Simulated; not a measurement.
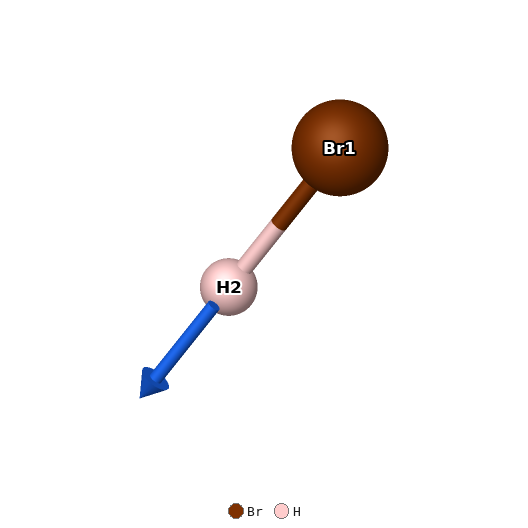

The arrows show one normal mode. Harmonic vibrations computed with RKS PBE0-D4/def2-TZVP at a stationary point of the same level.

Q: What kind of motion is it?

A: Mostly Br–H stretching.

Q: Estimate its harmonic wavenumber.

A: 2667 cm⁻¹; it is mode 1 of 1 counted from the lowest.

A run of the PBE0-D4/def2-TZVP vibrational analysis behind this (2 atoms in its input) took 1.9 s of wall time on 4 threads of Arm Neoverse V2. The host was shared with other jobs. The program was a development build.
